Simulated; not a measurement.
# LuTi3F: one candidate of a structure search

Where does this trial cell of LuTi3F go when cell and atoms are let free?

Method: DFT PBE, scalar-relativistic, plane waves, PAW.

### Step 1. The structure to begin with

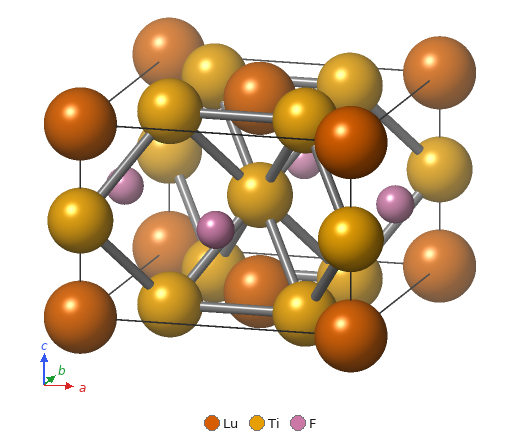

The starting structure, seen slightly off an axis (lutetium orange, titanium amber, fluorine pink). Atoms on the faces are drawn again on the opposite ones. The cell drawn here is the conventional one.

As a file:

```
CELL_PARAMETERS angstrom
2.72383 -3.01753 0.00000
2.72383 3.01753 0.00000
0.00000 0.00000 3.83704
ATOMIC_POSITIONS crystal
Lu 0.00000 0.00000 0.00000
Ti 0.00000 0.00000 0.50000
Ti 0.00000 0.50000 0.00000
Ti 0.50000 0.00000 0.00000
F 0.50000 0.50000 0.50000
```

The cell is invented: species swapped into a database cell of NaIO3 (Cmmm, No. 65), with Lu on the Na sites, F on the I sites and Ti on the O sites. Its size is a rough estimate.

### Step 2. A first look at the guess

Contents of input.yaml:

```yaml
crystal:
  lattice:
    - [2.72382608, -3.01752553, 0.0]
    - [2.72382608, 3.01752553, 0.0]
    - [0.0, 0.0, 3.83704214]
  atoms:
    - { symbol: Lu, position: [0.0, 0.0, 0.0] }
    - { symbol: Ti, position: [0.0, 0.0, 0.5], spin: 1.0 }
    - { symbol: Ti, position: [0.0, 0.5, 0.0], spin: 1.0 }
    - { symbol: Ti, position: [0.5, 0.0, 0.0], spin: 1.0 }
    - { symbol: F, position: [0.5, 0.5, 0.5] }
basis:
  ecutwfc: 420
kpoints:
  mp_grid: { grid: [4, 4, 4] }
hamiltonian:
  xc: pbe
scf:
  occupations: { method: gaussian, width: 0.1 }
  lower_state_search: "off"
output:
  forces: true
  stress: true
  eigenvalues: true
  populations: true
magnetization:
  spin_polarized: true
```

On the command line:

```sh
> dft run input.yaml --threads 1 --pin off --max-ram 2560MiB --backend cpu --events-out ev --progress --plain --runs-dir out
```

Log, cut to the lines that bear on the results:

```text
[...]
SCF converged after 25 iterations
Magnetization: 0.0000 μB (34.0000 up, 34.0000 down)
Absolute magnetization: 0.0000 μB (∫|ρ↑−ρ↓|, with the PAW one-centre terms)
Spin contamination: 0.0000 ħ² per cell (⟨S²⟩ above its minimum at these occupations)
Per-site moments (μB) at R_I (Å): [(7.926353460463238e-7, 0.791389941375), (7.1664977735109195e-6, 0.791389941375), (-6.025694539676901e-7, 0.8384180170327142), (-6.025694538100097e-7, 0.8384180170327142), (3.6273950513978276e-7, 1.123578258)]
Free energy (F): -23020.290139 eV
[...]
E sigma→0 (E₀):  -23020.276097 eV
Entropy (-TS):   -0.028083 eV (-5.617 meV/atom)
Fermi energy:    18.622196 eV
[...]
  atom   2  Ti    -0.00000000     0.00000000     0.00000000
  atom   3  Ti     0.00000000     0.00000000     0.00000000
  atom   4  Ti     0.00000000     0.00000000     0.00000000
  atom   5  F      0.00000000     0.00000000     0.00000000
[...]
--- Stress (GPa, compression-positive) ---
       81.077847       0.000000       0.000000
        0.000000      95.101597       0.000000
        0.000000       0.000000     102.982326
  P = ⅓ Tr σ = 93.0539 GPa (930.539 kbar)
--- Band table (eV; the first three rows and the last of 42) ---
[...]
--- Löwdin populations: 5 sites ---
  site symbol       q [e]    m [muB]
     0     Lu     26.0544     0.0000
     1     Ti     11.4327     0.0000
     2     Ti     11.4147    -0.0000
     3     Ti     11.4147    -0.0000
     4      F      7.4808     0.0000
  spilling = 0.002982 (of n_electrons = 68.000000)
```

Run time: 23 s. Hardware: 1 thread of Intel Xeon Platinum 8375C at 2.90GHz (Ice Lake), shared host; peak memory 0.47 GiB.

Site by site:

```csv
atom,Löwdin electrons
Lu1,26.05
Ti2,11.43
Ti3,11.41
Ti4,11.41
F5,7.48
```

The Löwdin counts miss 0.20 of the 68 electrons, which the atomic orbitals do not span, so they are no charges.

From the probe: pressure 93.1 GPa, largest force 0.00 eV/Å, gap on this mesh none (metal). A guess like this is first relaxed loosely on the coarse mesh.

(Part 1 of 3 ends here.)
